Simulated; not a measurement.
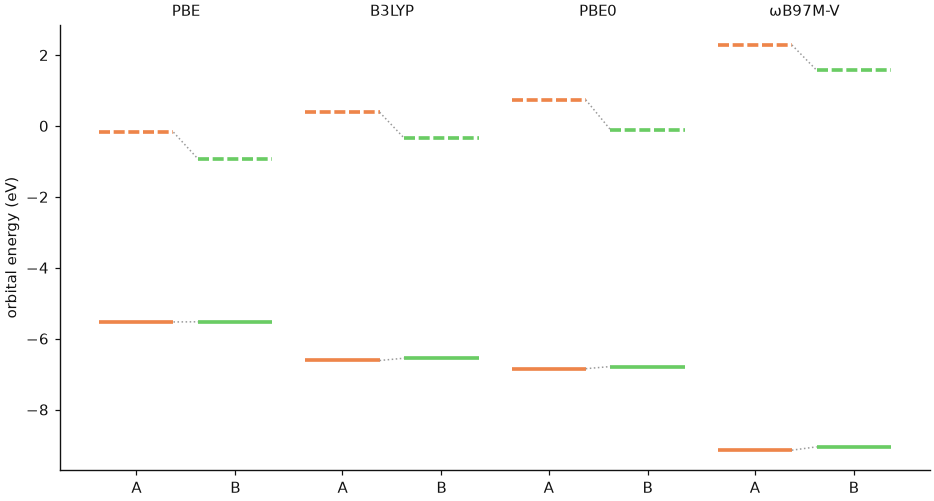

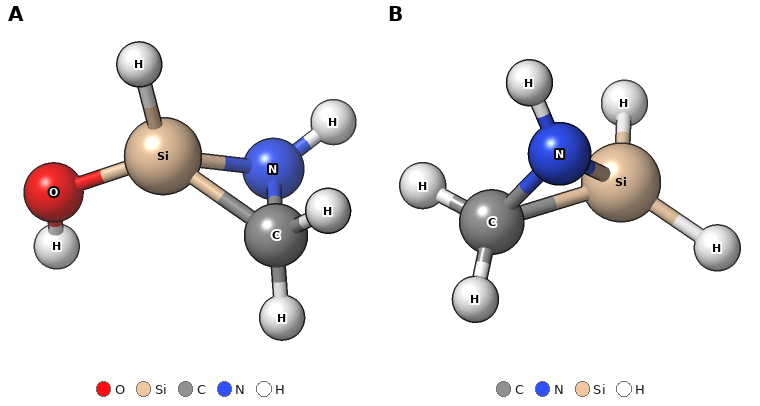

One change: A, CH₅NOSi (SMILES O[Si@H]1CN1), becomes B, CH₅NSi (SMILES C1N[SiH2]1). OH on Si is replaced by H. HOMO (solid) and LUMO (dashed) computed in def2-TZVPP at PBE0-D4/def2-TZVP geometries, both minima by their frequencies, gas phase. Empty levels above zero depend strongly on the basis.

Question: What does the change do to HOMO and LUMO?

Answer: PBE: the HOMO hardly moves, the LUMO falls by 0.76 eV, and the separation goes from 5.35 to 4.59 eV. B3LYP: the HOMO rises by 0.07 eV, the LUMO falls by 0.73 eV, and the separation goes from 7.00 to 6.20 eV. PBE0: the HOMO rises by 0.06 eV, the LUMO falls by 0.85 eV, and the separation goes from 7.59 to 6.68 eV. ωB97M-V: the HOMO rises by 0.09 eV, the LUMO falls by 0.71 eV, and the separation goes from 11.43 to 10.62 eV.

Question: Do the functionals agree on the effect?

Answer: They agree on the direction for both levels; the HOMO shift lies between 0.00 and 0.09 eV and the LUMO shift between −0.85 and −0.71 eV, while the separations themselves differ by up to 6.1 eV between functionals.
